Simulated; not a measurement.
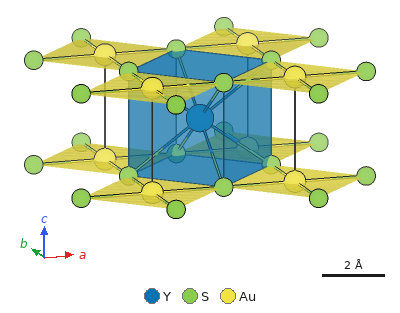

Starting structure of crystalline YAuS2 (a generated structure, set up in P4/mmm). A polyhedral model of the cell of the calculation, seen slightly off an axis.

Theory: DFT PBE, scalar-relativistic, plane waves, PAW; settings changed.

Input
```yaml
crystal:
  lattice:
    - [4.9003660948, 0.0, 0.0]
    - [0.0, 4.9003660948, 0.0]
    - [0.0, 0.0, 3.5077551192]
  atoms:
    - { symbol: "Y", position: [0.5, 0.5, 0.5] }
    - { symbol: S, position: [0.5, 0.0, 0.0] }
    - { symbol: S, position: [0.0, 0.5, 0.0] }
    - { symbol: Au, position: [0.0, 0.0, 0.0] }
basis:
  ecutwfc: 420
kpoints:
  mp_grid: { grid: [10, 10, 14] }
hamiltonian:
  xc: pbe
scf:
  occupations: { method: gaussian, width: 0.1 }
  algorithm: density_mixing
  mixing: { preconditioner: kerker }
output:
  forces: true
  eigenvalues: true
  stress: true
relax:
  adjacent_minimum: "off"
  f_tol: 0.01
  max_steps: 80
  cell: { stress_tol: 0.05 }
```

Run as
```bash
dft run input.yaml --threads 1 --pin off --max-ram 2048MiB --backend cpu --events-out ev --progress --plain --runs-dir out
```

> Predict the outcome.

Over 3 accepted moves (4 points after the start) the energy falls by 0.9 meV per atom. All forces vanish by symmetry, so only the cell relaxes. The pressure goes from −0.77 to 0.01 GPa. The SCF was repeated once at an unchanged geometry on a basis and grid sized afresh for the cell, which shifted the energy by less than 0.05 meV per atom at most. The atoms keep their places relative to the cell (all moves are under 0.005 Å). The volume changes by −0.6 %, with a = b 4.900 → 4.877 Å (−0.5 %), c 3.508 → 3.519 Å (+0.3 %). Among the contacts that change: S2–Au4 2.450 → 2.439 Å, Y1–Y1 3.508 → 3.519 Å, Y1–S2 3.013 → 3.007 Å. The space group stays P4/mmm (No. 123).

History of the run:

```
step  E − E(0), meV/atom  pressure, GPa  volume, Å³/atom                      note
   0                0.00          -0.77           21.058                          
   1               -0.72           0.02           20.962                          
   2               -0.88           0.15           20.885                          
   3               -0.90           0.01           20.927                          
   4               -0.88           0.01           20.927  same geometry, new basis
```

The structure at the end:

```
Y S Au
1.0
     4.87700    0.00000    0.00000
     0.00000    4.87700    0.00000
     0.00000    0.00000    3.51926
Y S Au
1 2 1
Direct
  0.50000 0.50000 0.50000
  0.50000 0.00000 0.00000
  0.00000 0.50000 0.00000
  0.00000 0.00000 0.00000
```

Run time: the run behind this (4 atoms in its input) needed 2 min of wall time on one thread of Intel Xeon Platinum 8375C (Ice Lake), with a peak memory of 0.7 GiB. The host was shared, so the time is rough. The program was a development build.
